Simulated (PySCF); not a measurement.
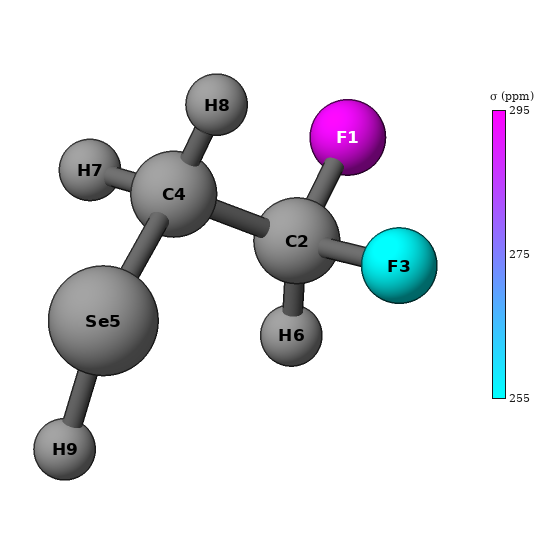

Atoms are coloured by their isotropic NMR shieldings (F only, the others grey). Geometry: a frame of a GFN2-xTB molecular-dynamics simulation, not a minimum. Method: GIAO PBE0/pcSseg-1 NMR shielding, non-relativistic, gas phase (PySCF 2.14.0).

Give the isotropic NMR shieldings of the F atoms atom by atom.

```json
{"atom": "F1", "σ (ppm)": "293.4"}
{"atom": "F3", "σ (ppm)": "255.2"}
```

The PBE0/pcSseg-1 NMR shielding run behind this (9 atoms in its input) took 30 s on one thread (processor not recorded).
